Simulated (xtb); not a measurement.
# A workflow on triplet C3H6BCl

Wanted: a structure relaxation (triplet C3H6BCl, GFN2-xTB), then vibrational wavenumbers (triplet C3H6BCl, GFN2-xTB) of C3H6BCl. 

Program for the calculation: xtb 6.7.1.

3 further runs of the same task are left out: 3 set aside as unsound or not needed.

## 1. The structure to begin with

C3H6BCl: 11 atoms, total charge 0, spin state triplet. As SMILES of the parent species, `ClBC1CC1`. Geometry: relaxed at GFN2-xTB. This is one conformer, not always the lowest. That shape belongs to the parent species and isn't relaxed for this state. The run starts from this shape.

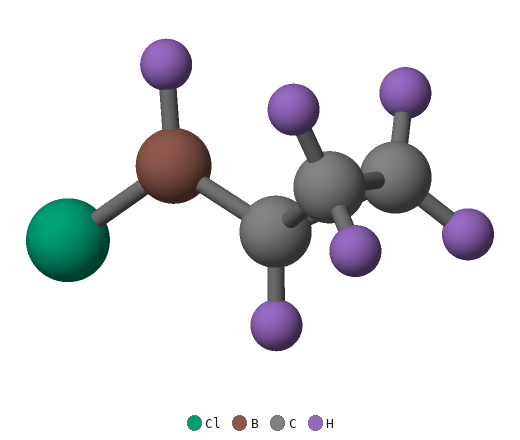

Viewed from a chosen angle; chlorine teal, boron brown, carbon grey, hydrogen purple.

## 2. A structure relaxation at GFN2-xTB (GBSA dmf) (run 1)

Input file .CHRG:

```
0
```

Input file .UHF:

```
2
```

Input file mol.xyz:

```xyz
11

Cl    -1.767280     1.173580     2.264180
B     -1.222160     0.760440     0.708920
C      0.095420    -0.028100     0.540120
C      0.239730    -1.033870    -0.593750
C      0.991550     0.237630    -0.662210
H     -1.871920     1.091380    -0.211320
H      0.638390    -0.300270     1.439530
H     -0.604380    -1.168290    -1.252170
H      0.774000    -1.945570    -0.374510
H      2.056960     0.225190    -0.491060
H      0.669680     0.987890    -1.367730
```

The run is started by

```
$ xtb mol.xyz --opt vtight --norestart --pop --gfn 2 --gbsa dmf --parallel 1 | tee run.log
```

The program printed:

```text
* xtb version 6.7.1
[...]
      * Solvation model:               GBSA
        Solvent                        dmf
[...]
        Solvent mass                       7.3100E+01 g/mol
[...]
          :  # basis functions                  32          :
[...]
          :  # electrons                        28          :
[...]
          :  Hamiltonian                  GFN2-xTB          :
[...]
          :  net charge                          0          :
          :  unpaired electrons                  2          :
[...]
   *** convergence criteria satisfied after 16 iterations ***
[...]
   *** GEOMETRY OPTIMIZATION CONVERGED AFTER 37 ITERATIONS ***
[...]
   *** convergence criteria satisfied after 3 iterations ***
[...]
         ::                     SUMMARY                     ::
         :::::::::::::::::::::::::::::::::::::::::::::::::::::
         :: total energy             -15.122657694042 Eh    ::
         :: w/o Gsasa/hb/shift       -15.115688121937 Eh    ::
         :: gradient norm              0.000035907034 Eh/a0 ::
         :: HOMO-LUMO gap              5.320332985970 eV    ::
         ::.................................................::
         :: SCC energy               -15.283176810544 Eh    ::
         :: -> isotropic ES            0.026125951400 Eh    ::
         :: -> anisotropic ES          0.000559359119 Eh    ::
         :: -> anisotropic XC          0.006760442679 Eh    ::
         :: -> dispersion             -0.005569130970 Eh    ::
         :: -> Gsolv                  -0.008766070032 Eh    ::
         ::    -> Gelec               -0.001796497926 Eh    ::
         ::    -> Gsasa               -0.009674656355 Eh    ::
         ::    -> Ghb                 -0.000651984841 Eh    ::
         ::    -> Gshift               0.003357069090 Eh    ::
[...]
        15        1.0000           -0.2514134              -6.8413 (HOMO)
        16                         -0.0558948              -1.5210 (LUMO)
[...]
     #   Z          covCN         q      C6AA      α(0)
     1  17          0.826    -0.240   106.663    15.799
     2   5          2.640     0.158    19.300     7.413
     3   6          3.773    -0.044    21.400     6.592
     4   6          3.805    -0.073    21.886     6.660
     5   6          3.805    -0.073    21.893     6.661
     6   1          0.931    -0.021     3.439     2.900
     7   1          0.925     0.066     2.128     2.281
     8   1          0.926     0.063     2.159     2.298
     9   1          0.926     0.060     2.201     2.320
    10   1          0.926     0.048     2.341     2.393
    11   1          0.926     0.055     2.254     2.348
[...]
     #   Z sym  total        # sym  WBO       # sym  WBO       # sym  WBO
 ---------------------------------------------------------------------------
     1  17      1.210 --     2      0.965     3      0.116
     2   5      2.629 --     1      0.965     6      0.795     3      0.766
     3   6      3.848 --     5      0.971     4      0.959     7      0.948
                             2      0.766     1      0.116
     4   6      3.944 --     8      0.972     9      0.965     5      0.960
                             3      0.959
     5   6      3.941 --    10      0.974     3      0.971    11      0.970
                             4      0.960
     6   1      0.969 --     2      0.795
     7   1      0.995 --     3      0.948
     8   1      0.996 --     4      0.972
     9   1      0.996 --     4      0.965
    10   1      0.998 --     5      0.974
[...]
molecular dipole:
                 x           y           z       tot (Debye)
 q only:        0.506      -0.725      -0.867
   full:        0.751      -0.446      -0.727       2.889
molecular quadrupole (traceless):
[...]
          | TOTAL ENERGY              -15.122657694042 Eh   |
          | GRADIENT NORM               0.000035907034 Eh/α |
          | HOMO-LUMO GAP               5.320332985970 eV   |
           -------------------------------------------------
[...]
```

Standard error:

```text
normal termination of xtb
```

It also wrote xtbopt.xyz:

```text
11
 energy: -15.122657694042 gnorm: 0.000035907034 xtb: 6.7.1 (unknown-commit)
Cl          -1.54929262108189        1.47440570173288        2.27533328527411
B           -1.46508417207347        0.47999054315010        0.78567637611111
C            0.03473474329579       -0.11046027941509        0.49192953290440
C            0.27160465145330       -1.06721475858338       -0.63804596449663
C            0.95718786981381        0.27084321790135       -0.62902155841741
H           -1.71991877571393        1.13577637289311       -0.17462610032711
H            0.50739921083189       -0.32307140217626        1.44316389353855
H           -0.51219094749632       -1.21722325887547       -1.36318003333682
H            0.83552123610631       -1.96226738155881       -0.41641615041759
H            2.01621786414084        0.32244281464105       -0.42084722359538
H            0.62381094072369        0.99678843029054       -1.35396605723722
```

Run time: 0.19 s. Hardware: 1 thread of Arm Neoverse V1, shared host.

Step by step:

```tsv
step	energy from the first frame kept (eV)
0	0.0000
2	-0.1565
4	-0.1630
6	-0.2151
8	-0.3041
10	-0.3585
12	-0.3734
14	-0.3752
16	-0.3755
18	-0.3756
20	-0.3761
22	-0.3763
24	-0.3764
26	-0.3764
28	-0.3765
30	-0.3765
32	-0.3765
34	-0.3765
36	-0.3765
```

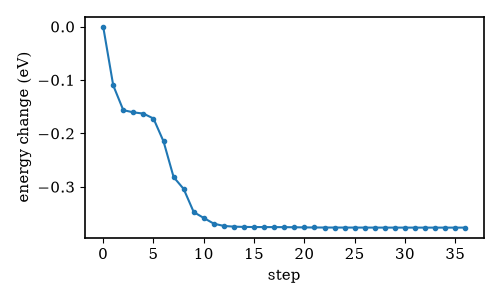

Energy along the run.

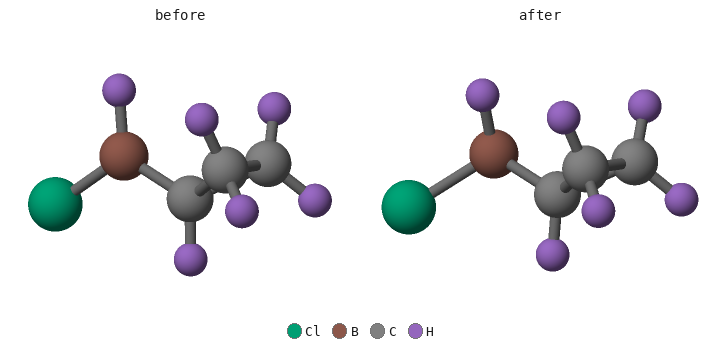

Before and after, at one scale.

After the run. Bond lengths: Cl1–B2 1.793 Å, B2–C3 1.638 Å, C3–C4 1.499 Å, C3–C5 1.501 Å, C4–C5 1.503 Å, B2–H6 1.190 Å, C3–H7 1.083 Å, C4–H8 1.078 Å, C4–H9 1.081 Å, C5–H10 1.081 Å, C5–H11 1.079 Å. Some angles: Cl1–B2–C3 113.1°, B2–C3–C4 120.6°, B2–C3–C5 127.2°, C4–C3–C5 60.1°, C3–C4–C5 60.0°, C3–C5–C4 59.9°, Cl1–B2–H6 110.8°, C3–B2–H6 104.5°, B2–C3–H7 108.2°, C4–C3–H7 117.9°.

## 3. Multiplicity 3: vibrational wavenumbers at GFN2-xTB (GBSA dmf) (run 2)

.CHRG is that of step 2.

.UHF is that of step 2.

Input file struc.xyz:

```xyz
11

Cl    -1.54929     1.47441     2.27533
B     -1.46508     0.47999     0.78568
C      0.03474    -0.11046     0.49193
C      0.27160    -1.06722    -0.63805
C      0.95719     0.27084    -0.62902
H     -1.71992     1.13578    -0.17463
H      0.50740    -0.32307     1.44316
H     -0.51219    -1.21722    -1.36318
H      0.83552    -1.96227    -0.41642
H      2.01622     0.32244    -0.42085
H      0.62381     0.99679    -1.35397
```

The run is started by

```
$ xtb struc.xyz --gfn2 --hess --norestart --pop --gbsa dmf -P 1 > out.txt 2> xtb.err
```

The program printed (excerpt; [...] marks lines left out):

```text
* xtb version 6.7.1
[...]
      * Solvation model:               GBSA
        Solvent                        dmf
[...]
        Solvent mass                       7.3100E+01 g/mol
[...]
          :  # basis functions                  32          :
[...]
          :  # electrons                        28          :
[...]
          :  Hamiltonian                  GFN2-xTB          :
[...]
          :  net charge                          0          :
          :  unpaired electrons                  2          :
[...]
   *** convergence criteria satisfied after 15 iterations ***
[...]
         ::                     SUMMARY                     ::
         :::::::::::::::::::::::::::::::::::::::::::::::::::::
         :: total energy             -15.122657693183 Eh    ::
         :: w/o Gsasa/hb/shift       -15.115688107406 Eh    ::
         :: gradient norm              0.000038996813 Eh/a0 ::
         :: HOMO-LUMO gap              5.320154052291 eV    ::
         ::.................................................::
         :: SCC energy               -15.283176330143 Eh    ::
         :: -> isotropic ES            0.026128262333 Eh    ::
         :: -> anisotropic ES          0.000559422690 Eh    ::
         :: -> anisotropic XC          0.006760505480 Eh    ::
         :: -> dispersion             -0.005569147287 Eh    ::
         :: -> Gsolv                  -0.008766053593 Eh    ::
         ::    -> Gelec               -0.001796467817 Eh    ::
         ::    -> Gsasa               -0.009674658890 Eh    ::
         ::    -> Ghb                 -0.000651995977 Eh    ::
         ::    -> Gshift               0.003357069090 Eh    ::
[...]
        15        1.0000           -0.2514143              -6.8413 (HOMO)
        16                         -0.0558970              -1.5210 (LUMO)
[...]
molecular dipole:
                 x           y           z       tot (Debye)
 q only:        0.506      -0.725      -0.867
   full:        0.751      -0.446      -0.727       2.889
molecular quadrupole (traceless):
[...]
          | TOTAL ENERGY              -15.122657694190 Eh   |
          | TOTAL ENTHALPY            -15.035237179837 Eh   |
          | TOTAL FREE ENERGY         -15.072277138428 Eh   |
          | GRADIENT NORM               0.000039141758 Eh/α |
[...]
```

Standard error:

```text
normal termination of xtb
```

It also wrote vibspectrum:

```text
$vibrational spectrum
#  mode     symmetry     wave number   IR intensity    selection rules
#                         cm**(-1)      (km*mol⁻¹)        IR
     1                      -0.00         0.00000          -
     2                      -0.00         0.00000          -
     3                      -0.00         0.00000          -
     4                      -0.00         0.00000          -
     5                       0.00         0.00000          -
     6                       0.00         0.00000          -
     7        a             49.66         0.33313         YES
     8        a            171.20         1.94451         YES
     9        a            260.89         2.15408         YES
    10        a            320.36         8.49389         YES
    11        a            573.42        32.93980         YES
    12        a            616.56        41.02938         YES
    13        a            711.37         7.17912         YES
    14        a            763.29        52.73861         YES
    15        a            818.57        15.12711         YES
    16        a            853.55         3.41406         YES
    17        a            915.39        45.52834         YES
    18        a            929.97        12.10682         YES
    19        a            994.09         2.23294         YES
    20        a           1019.49        32.83673         YES
    21        a           1047.06         2.62065         YES
    22        a           1065.25        14.71855         YES
    23        a           1127.42         1.62546         YES
    24        a           1172.68       197.04729         YES
    25        a           1287.80        33.45975         YES
    26        a           1415.16         1.77766         YES
    27        a           1450.56         5.00299         YES
    28        a           2349.04        31.41566         YES
    29        a           3022.56        25.14560         YES
    30        a           3067.72        13.02620         YES
    31        a           3073.99        12.65295         YES
    32        a           3095.55        12.57431         YES
    33        a           3108.55        31.72488         YES
$end
```

Run time: 0.29 s. Hardware: 1 thread of Arm Neoverse V1, shared host.

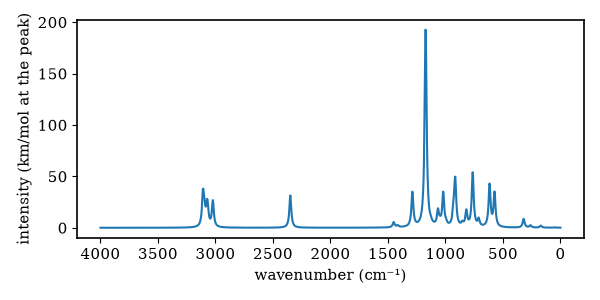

Harmonic infrared spectrum, unscaled, lines broadened by 10 cm⁻¹.

## 4. Outcome

```
                                       quantity          value
       run 1, GFN2-xTB: total energy at the end   -15.12266 Eh
                 run 1, GFN2-xTB: dipole moment         2.89 D
   run 1, GFN2-xTB: HOMO energy (partly filled)       -6.84 eV
                   run 1, GFN2-xTB: LUMO energy       -1.52 eV
             run 1, GFN2-xTB: dispersion energy  -14.62 kJ/mol
    run 1, GFN2-xTB: solvent term in the energy   -23.0 kJ/mol
run 1, GFN2-xTB: mean polarisability (D4 model)     57.7 bohr³
                   multiplicity 3: total energy   -15.12266 Eh
                  multiplicity 3: dipole moment         2.89 D
    multiplicity 3: HOMO energy (partly filled)       -6.84 eV
                    multiplicity 3: LUMO energy       -1.52 eV
              multiplicity 3: dispersion energy  -14.62 kJ/mol
     multiplicity 3: solvent term in the energy   -23.0 kJ/mol
 multiplicity 3: mean polarisability (D4 model)     57.7 bohr³
     multiplicity 3: lowest harmonic wavenumber        50 cm⁻¹
    multiplicity 3: highest harmonic wavenumber      3109 cm⁻¹
              multiplicity 3: zero-point energy   211.0 kJ/mol
```

What this shows: The optimisation (run 1, GFN2-xTB) took 37 steps and changed the energy by -0.377 eV. Mulliken charges (run 1, GFN2-xTB) run from -0.24 on Cl1 to +0.16 on B2. All 27 modes (multiplicity 3) are real, so the shape is a minimum at this level. Mulliken charges (multiplicity 3) run from -0.24 on Cl1 to +0.16 on B2.
